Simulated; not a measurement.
# SnS2 monolayer (2H): optical mode 4 E' single part against strain, fitted and tested on a withheld row

System: SnS2 monolayer (2H), 1 Sn and 2 S in the cell.

Method: DFT PBE, scalar-relativistic, plane waves, PAW; PAW set soft_1. Settings shared by all rows: cutoff 420 eV. The width is clamped, so the contraction across the strain that a free sheet shows is left out. These are harmonic frequencies at zero temperature: anharmonic shifts, linewidths and thermal expansion are left out. Spin-orbit coupling is left out, which can matter for the heavy elements here. The starting cell was built on a prototype and not taken from a measurement. Only the zone centre was solved, so an instability at another wavevector cannot show here. In a sheet the LO-TO splitting vanishes at the zone centre, so no such term is missing here.

Optical modes are counted from below at rest and tracked from member to member by their patterns, and modes that stay within 0.3 cm⁻¹ of each other stand once; imaginary frequencies occur in the series; the cell is clamped and the atoms are relaxed.

Computed values, one withheld:

```csv
strain (%),optical mode 4 E' single part (cm⁻¹)
-3,188.87
-2,187.38
-1,185.98
0,184.60
1,?
2,182.17
3,181.11
4,180.18
5,179.39
```

Fit the rows given and predict the optical mode 4 E' single part at strain = 1 %.

**Law.** A mode that keeps its pattern shifts smoothly with strain, linearly at first; a cubic holds the slope and its change. In symbols, ω = c0 + c1 x + c2 x² + c3 x³, x in %, with optical mode 4 E' single part in cm⁻¹.

**Fit.** Least squares on 8 rows gives c0 = 184.61, c1 = -1.3147, c2 = 0.042119 and c3 = 0.0024074.

```csv
strain (%),computed,fit,computed − fit
-3,188.87,188.868,0.002
-2,187.38,187.389,-0.009
-1,185.98,185.964,0.016
0,184.60,184.610,-0.010
2,182.17,182.168,0.002
3,181.11,181.110,0.000
4,180.18,180.179,0.001
5,179.39,179.390,0.000
```

At zero strain the mode shifts by -1.31 cm⁻¹, or -0.712 %, for each percent of strain.

**Prediction.** At strain = 1 % the law predicts 183.340 cm⁻¹. The computed value is 183.34 cm⁻¹, within one unit of its last digit of the prediction. The row lies between fitted rows, so this is an interpolation. The miss is of the size of the rounding of the printed values.

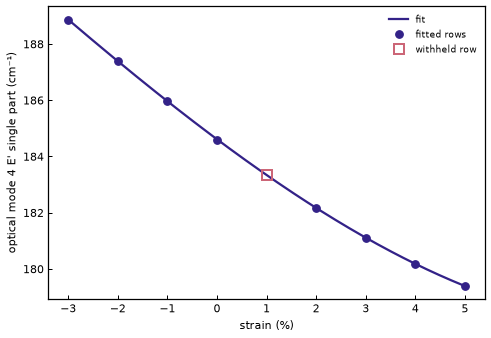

The rows, the fitted law and the withheld row.

Wall times in the study that this comes from, which may hold more runs than are used here (PBE, SnS2, 3 atoms, cutoff 420 eV), all on 4 threads of Arm Neoverse V1, shared host:

| run | k-mesh | runs | wall time |
| --- | --- | --- | --- |
| cell relaxation | 6×6×1 | 1 | 11 s |
| cell relaxation | 9×9×1 | 2 | 12 to 15 s each |
| DFPT phonons | 9×9×1 | 9 | 29 to 39 s each |
| relaxation of atoms | 9×9×1 | 8 | 17 to 22 s each |

[Logs are printed without paths, hosts, clocks, repeated set-up lines and the standing remarks that a program may print on its own settings, such as how far it seeks lower states.]

[Hosts, paths, dates, database ids (printed as entryN), source tags and the programs' standing remarks are cut or masked in the printed files.]
